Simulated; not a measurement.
# V/AlN/V: the effect of an inserted layer, part 6 of 7

The clean V/AlN/V junction against two with a changed interface. Both electrodes are V bcc(001); the barrier is AlN rock salt(001) (non-polar). In the first transport cell, after relaxation, the nearest pair of electrode and barrier is V–N at 1.99 Å, along the normal, at the lower face and V–N at 1.99 Å, along the normal, at the upper one. Added layers are forced onto the same net, whatever their own spacing. All share a net of side 2.98 Å, which strains the lower electrode by +0.0 % and the barrier by +3.5 %, against typed lattice constants near PBE's. The first steps treat the bulk electrodes alone.

PBE DFT, plane waves, PAW files (the session's first sound run).

So far, transmission at the Fermi level (a spin, zone mean): step 4 (transmission over a wide range of energy, atomic planes in the barrier 4, gap …) 0.00290; step 5 (conductance on a fine mesh, atomic planes in the barrier 4, gap between the …) 0.00287; step 7 (the open system: T(E), gap between the electrodes 11.88 Å, lead length [15.2 …) 0.00116; step 8 (conductance on a fine mesh, gap between the electrodes 11.88 Å, lead length …) 0.00117.

**9. Relaxing the interfaces, 17 atoms, inserted 1 monolayer of Li at the left face**

This step: PBE DFT, plane waves, PAW files.

System of this step: V/1 monolayer of Li/AlN/V. The cell holds 17 atoms: 8 V, 1 Li, 4 N and 4 Al. Its edges and angles: a = 2.980 Å, b = 2.980 Å, c = 37.157 Å, α = 90.0°, β = 90.0°, γ = 90.0°. Vacuum lies along c.

The new interface needs a relaxation of its own, since bond lengths at the faces set the dipole and the overlap. A short slab in vacuum serves: only the barrier and the layers next to it are taken over, and later cells can add or drop layers in the barrier's middle. The dipole correction removes the field that unlike faces would set up across the vacuum.

The input, input.yaml:

```yaml
crystal:
  lattice:
    - [2.98, 0.0, 0.0]
    - [0.0, 2.98, 0.0]
    - [0.0, 0.0, 37.1571785914]
  atoms:
    - { symbol: V, position: [0.5, 0.5, 0.2153015999] }
    - { symbol: V, position: [0.0, 0.0, 0.2554015229] }
    - { symbol: V, position: [0.5, 0.5, 0.2955014459] }
    - { symbol: V, position: [0.0, 0.0, 0.3356013689] }
    - { symbol: Li, position: [0.5, 0.5, 0.3876438786] }
    - { symbol: "N", position: [0.5, 0.5, 0.4425457866] }
    - { symbol: Al, position: [0.0, 0.0, 0.4425457866] }
    - { symbol: "N", position: [0.0, 0.0, 0.4959533738] }
    - { symbol: Al, position: [0.5, 0.5, 0.4959533738] }
    - { symbol: "N", position: [0.5, 0.5, 0.5493609609] }
    - { symbol: Al, position: [0.0, 0.0, 0.5493609609] }
    - { symbol: "N", position: [0.0, 0.0, 0.6027685481] }
    - { symbol: Al, position: [0.5, 0.5, 0.6027685481] }
    - { symbol: V, position: [0.0, 0.0, 0.6643986311] }
    - { symbol: V, position: [0.5, 0.5, 0.7044985541] }
    - { symbol: V, position: [0.0, 0.0, 0.7445984771] }
    - { symbol: V, position: [0.5, 0.5, 0.7846984001] }
kpoints:
  mp_grid: { grid: [8, 8, 1] }
scf:
  occupations: { method: fermi_dirac, width: 0.1 }
  max_iter: 150
hamiltonian:
  xc: pbe
efield:
  axis: 3
  dipole_correction: true
relax:
  f_tol: 0.04
  max_steps: 60
output:
  forces: true
```

On the command line:

```
$ dft run input.yaml --threads 4 --pin off --max-ram 10240MiB --backend cpu --events-out ev --progress --plain --runs-dir out
```

Numbers of over 12 decimals in the logs are rounded to 6 here.

The program printed:

```text
[...]
Crystal: 17 atoms, lattice volume = 329.971 Å³
Basis set: ecut = 420 eV, 6217 PW (Γ), exchange–correlation on 40×40×500 points (8 copies of the dense FFT grid, shifted against one another)
Bands: 87, of which v1, the nominal top of the filled ones, is band 70 counted from 1 (69 counted from 0)
Symmetry: 8 space group operations
[...]
- { symbol: Al, position: [0.5, 0.5, 0.498857] }
    - { symbol: N, position: [0.5, 0.5, 0.552955] }
    - { symbol: Al, position: [0, 0.0, 0.552104] }
    - { symbol: N, position: [0, 0.0, 0.605079] }
    - { symbol: Al, position: [0.5, 0.5, 0.606864] }
    - { symbol: V, position: [0, 0.0, 0.658499] }
    - { symbol: V, position: [0.5, 0.5, 0.694663] }
    - { symbol: V, position: [0, 0.0, 0.736366] }
    - { symbol: V, position: [0.5, 0.5, 0.772751] }
[key lines of the parts left out:]
SCF converged after 8 iterations
Free energy (F): -27194.802550 eV
Fermi energy:    6.732905 eV
Dipole field:    D = 0.000209 V/Å  (p = 0.000381 e·Å, saw-weighted, corrected)
Work function:   Φ+ = 3.7948 eV   Φ− = 3.8026 eV
```

Elapsed: 68 s, on 4 threads of AMD EPYC 7R13 (Zen 3), shared host; peak memory 1.1 GiB.

This run has no spin polarisation although its electron count is odd.

The steps of the relaxation:

```tsv
step	energy less that of the first step (eV)	largest force component (eV/Å)
1	0.0000	0.7845
2	-0.3047	0.4971
3	-0.4115	0.6398
4	-0.4179	0.5059
5	-0.4307	0.0444
6	-0.4307	0.0449
7	-0.4312	0.0187
```

The run keeps the 8 symmetry operations that it works with, so distortions that break them were not tested.

The atoms that moved most (Å):

```tsv
atom	dx	dy	dz	length
V17	0.000	0.000	-0.444	0.444
V15	0.000	0.000	-0.365	0.365
V16	0.000	0.000	-0.306	0.306
V14	0.000	0.000	-0.219	0.219
V1	0.000	0.000	0.165	0.165
Al13	0.000	0.000	0.152	0.152
N10	0.000	0.000	0.134	0.134
Li5	0.000	0.000	0.133	0.133
```

The largest force component on a free atom ends at 0.019 eV/Å. At one or more of this run's solves the program warned of density in the dipole ramp over its bound, where dipole, forces and levels can be off.

**10. T(E) of the junction, inserted 1 monolayer of Li at the left face, gap between the electrodes 12 Å**

This step: PBE DFT, plane waves, PAW files; ballistic transmission by layer matching between semi-infinite leads.

System of this step: V/1 monolayer of Li/AlN/V. The cell holds 31 atoms: 22 V, 1 Li, 4 N and 4 Al. Its edges and angles: a = 2.980 Å, b = 2.980 Å, c = 55.936 Å, α = 90.0°, β = 90.0°, γ = 90.0°. Regions: left electrode, 11 atoms (11 V); barrier, 9 atoms (1 Li, 4 N and 4 Al); right electrode, 11 atoms (11 V). Vacuum lies along c.

A wide window again for the changed junction, to set beside the clean one.

The input, input.yaml:

```yaml
crystal:
  lattice:
    - [2.98, 0.0, 0.0]
    - [0.0, 2.98, 0.0]
    - [0.0, 0.0, 55.9355542381]
  atoms:
    - { symbol: V, position: [0.0, 0.0, 0.1251440179] }
    - { symbol: V, position: [0.5, 0.5, 0.1521231825] }
    - { symbol: V, position: [0.0, 0.0, 0.1791023472] }
    - { symbol: V, position: [0.5, 0.5, 0.2060815118] }
    - { symbol: V, position: [0.0, 0.0, 0.2330606764] }
    - { symbol: V, position: [0.5, 0.5, 0.2600398411] }
    - { symbol: V, position: [0.0, 0.0, 0.2870190057] }
    - { symbol: V, position: [0.5, 0.5, 0.3139981704] }
    - { symbol: V, position: [0.0, 0.0, 0.340977335] }
    - { symbol: V, position: [0.5, 0.5, 0.3679564996] }
    - { symbol: V, position: [0.0, 0.0, 0.3935001108] }
    - { symbol: Li, position: [0.5, 0.5, 0.4304751414] }
    - { symbol: "N", position: [0.5, 0.5, 0.4665759821] }
    - { symbol: Al, position: [0.0, 0.0, 0.4666055838] }
    - { symbol: "N", position: [0.0, 0.0, 0.5022330392] }
    - { symbol: Al, position: [0.5, 0.5, 0.5019719091] }
    - { symbol: "N", position: [0.5, 0.5, 0.5379083746] }
    - { symbol: Al, position: [0.0, 0.0, 0.5373434009] }
    - { symbol: "N", position: [0.0, 0.0, 0.5725336004] }
    - { symbol: Al, position: [0.5, 0.5, 0.5737196493] }
    - { symbol: V, position: [0.0, 0.0, 0.6080200429] }
    - { symbol: V, position: [0.5, 0.5, 0.6320435004] }
    - { symbol: V, position: [0.0, 0.0, 0.659022665] }
    - { symbol: V, position: [0.5, 0.5, 0.6860018296] }
    - { symbol: V, position: [0.0, 0.0, 0.7129809943] }
    - { symbol: V, position: [0.5, 0.5, 0.7399601589] }
    - { symbol: V, position: [0.0, 0.0, 0.7669393236] }
    - { symbol: V, position: [0.5, 0.5, 0.7939184882] }
    - { symbol: V, position: [0.0, 0.0, 0.8208976528] }
    - { symbol: V, position: [0.5, 0.5, 0.8478768175] }
    - { symbol: V, position: [0.0, 0.0, 0.8748559821] }
kpoints:
  mp_grid: { grid: [10, 10, 1] }
scf:
  occupations: { method: fermi_dirac, width: 0.1 }
  max_iter: 150
hamiltonian:
  xc: pbe
output:
  transmission:
    kmesh: [12, 12]
    e_range: [-4, 2]
    de: 0.1
    leads: [[4, 5], [25, 26]]
  dos: { projected: true, e_range: [-6, 5], de: 0.05 }
  write_potential: true
  write_density: true
  volumetric_format: npy
```

The program printed:

```text
[...]
Crystal: 31 atoms, lattice volume = 496.730 Å³
Basis set: ecut = 420 eV, 9391 PW (Γ)
Bands: 193, of which v1, the nominal top of the filled ones, is band 161 counted from 1 (160 counted from 0)
Symmetry: 8 space group operations
[...]
k-points: 21 of 100
[...]
--- Transmission ---
  basis      : 69 plane waves across, 38 finite elements along
  points     : 28, standing for a mesh of 12 x 12
[...]
channels       : 2.437500e0 a spin
[...]
slowest decay  : 0.1280 /Å at (0.4167, 0.2500)
[...]
channels       : 2.381944e0 a spin
[...]
slowest decay  : 0.1286 /Å at (0.4167, 0.2500)
  junction   : crystal 0 to crystal 1, 14.49 to 41.33 Å
    transmission   : 3.556171e-3 a spin
[...]
[key lines of the parts left out:]
SCF converged after 12 iterations
Free energy (F): -67968.998591 eV
Fermi energy:    10.898805 eV
```

It took 4.1 min on 4 threads; peak memory 3.5 GiB; 16 min of CPU time.

One spin. Table of transmission, zone mean by energy, zero at the Fermi level:

```tsv
energy (eV)	transmission, zone mean
-4.0000	0.0470
-3.8000	0.0353
-3.5000	0.106
-3.3000	0.0502
-3.1000	0.0811
-3.0000	0.0563
-2.9000	0.0692
-2.8000	0.0646
-2.5000	0.0235
-2.3000	0.00492
-2.0000	7.5e-4
-1.8000	1.5e-4
-1.5000	9.4e-5
-1.3000	1.9e-4
-1.0000	0.00642
-0.8000	0.00405
-0.5000	0.00220
-0.3000	0.00180
0.0000	0.00356
0.2000	0.00430
0.4000	0.0203
0.5000	0.00360
0.7000	7.1e-4
1.0000	2.5e-4
1.2000	1.3e-4
1.5000	5.2e-4
1.7000	3.2e-4
2.0000	0.00372
```

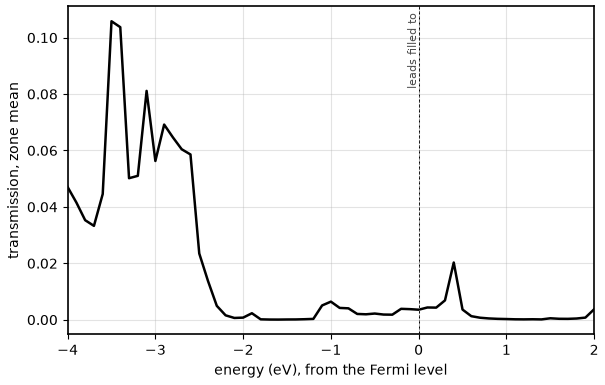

Transmission, zone mean, plotted against energy.

At the Fermi level the transmission is 0.0036, as a zone mean for one spin on this coarse mesh. In the worse lead the potential repeats within 16 meV, which the program lets pass.

**11. Conductance, inserted 1 monolayer of Li at the left face, gap between the electrodes 12 Å**

The conductance of the changed junction, on the mesh and energies of the first conductance run.

Edit input.yaml of step 10 so:

```diff
@@ -46,9 +46,5 @@
   transmission:
-    kmesh: [12, 12]
-    e_range: [-4, 2]
-    de: 0.1
+    kmesh: [24, 24]
+    e_range: [-0.26, 0.27]
+    de: 0.0375
     leads: [[4, 5], [25, 26]]
-  dos: { projected: true, e_range: [-6, 5], de: 0.05 }
-  write_potential: true
-  write_density: true
-  volumetric_format: npy
```

The program printed:

```text
[...]
Crystal: 31 atoms, lattice volume = 496.730 Å³
Basis set: ecut = 420 eV, 9391 PW (Γ)
Bands: 193, of which v1, the nominal top of the filled ones, is band 161 counted from 1 (160 counted from 0)
Symmetry: 8 space group operations
[...]
k-points: 21 of 100
[...]
channels       : 2.484375e0 a spin
[...]
slowest decay  : 0.0452 /Å at (0.5000, 0.2917)
[...]
filled         : 7.4 meV over the level at which it is neutral
    channels       : 2.484375e0 a spin
[...]
slowest decay  : 0.0532 /Å at (0.5000, 0.2917)
  junction   : crystal 0 to crystal 1, 14.49 to 41.33 Å
    transmission   : 3.671265e-3 a spin
[...]
resistance     : 2.9790e-1 Ω µm² beyond half of each lead's own
[key lines of the parts left out:]
SCF converged after 12 iterations
Free energy (F): -67968.998591 eV
Fermi energy:    10.898805 eV
```

It took 5.6 min on 4 threads; peak memory 3 GiB.

One spin. Table of transmission, zone mean by energy, zero at the Fermi level:

```tsv
energy (eV)	transmission, zone mean
-0.260	0.00393
-0.223	0.00392
-0.185	0.00357
-0.147	0.00366
-0.110	0.00392
-0.072	0.00408
-0.035	0.00393
0.003	0.00367
0.040	0.00370
0.077	0.00392
0.115	0.00417
0.152	0.00444
0.190	0.00486
0.228	0.00559
0.265	0.00677
```

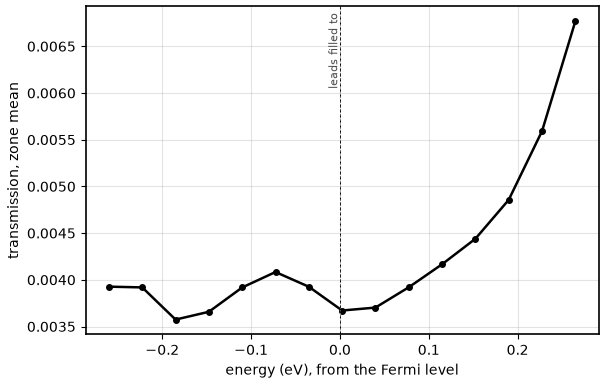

Transmission, zone mean, plotted against energy.

G = 3.4e12 S/m² (1/G = 0.298 Ω µm²). The largest error estimate is 50 %, from the leads' potential steps. In the worse lead the potential repeats within 16 meV, which the program lets pass, though it still puts 50 % of error on the junction's conductance through them.

**12. The runs side by side**

This step: Conductance with and without an inserted layer.

No new run: the results side by side.

Ladder, by row:

```tsv
level	run	G (S/m²)	resistance beyond half of each lead's own (Ω µm²)	core seconds
clean	converged	-	-	851
VN layer at the left face	converged	1.16e12	0.8653	2276
1 monolayer of Li at the left face	converged	3.35e12	0.2979	1185
```

(Part 6 of 7 ends here.)

[Logs are printed without paths, hosts, clocks, repeated set-up lines and the standing remarks that a program may print on its own settings, such as how far it seeks lower states.]

[Hosts, paths, dates, database ids (printed as entryN), source tags and the programs' standing remarks are cut or masked in the printed files.]
